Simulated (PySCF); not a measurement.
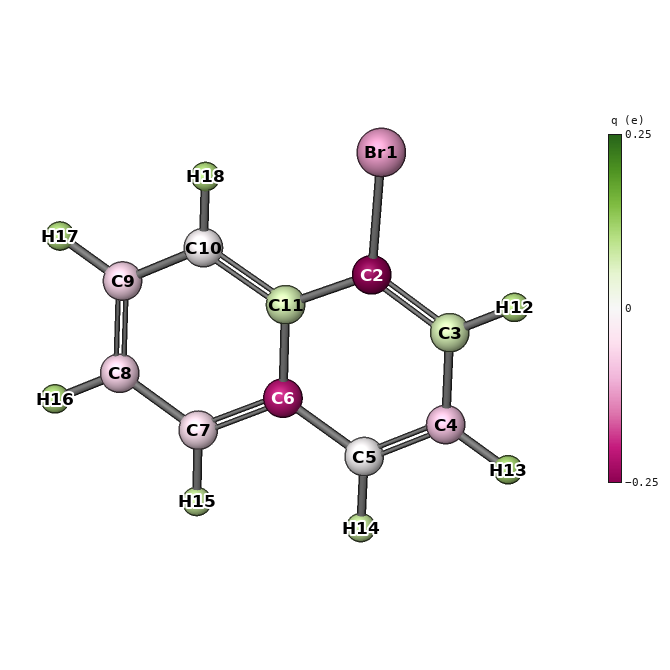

Atoms are coloured by their Mulliken charges. Computed geometry: PBE0-D3(BJ)/def2-SVP optimisation. No frequency run is at hand to confirm it as a minimum. Method: PBE0/pcSseg-1 in benzene (IEF-PCM) (PySCF 2.14.0).

**Which atom carries the highest charge (most positive or least negative)?**

H13, H16, H17, H18 (0.11 e).

**And the lowest?**

C2 (−0.25 e).

List the Mulliken charges.

```json
{"atom": "Br1", "value (e)": "−0.12"}
{"atom": "C2", "value (e)": "−0.25"}
{"atom": "C3", "value (e)": "0.07"}
{"atom": "C4", "value (e)": "−0.09"}
{"atom": "C5", "value (e)": "0.00"}
{"atom": "C6", "value (e)": "−0.21"}
{"atom": "C7", "value (e)": "−0.05"}
{"atom": "C8", "value (e)": "−0.06"}
{"atom": "C9", "value (e)": "−0.06"}
{"atom": "C10", "value (e)": "−0.01"}
{"atom": "C11", "value (e)": "0.07"}
{"atom": "H12", "value (e)": "0.10"}
{"atom": "H13", "value (e)": "0.11"}
{"atom": "H14", "value (e)": "0.09"}
{"atom": "H15", "value (e)": "0.09"}
{"atom": "H16", "value (e)": "0.11"}
{"atom": "H17", "value (e)": "0.11"}
{"atom": "H18", "value (e)": "0.11"}
```

Mulliken values depend strongly on the basis set and can even reverse the polarity of a bond.

Time and hardware: the PBE0/pcSseg-1 NMR shielding run behind this (18 atoms in its input) took 2.5 min (wall time) on one thread (processor not recorded).
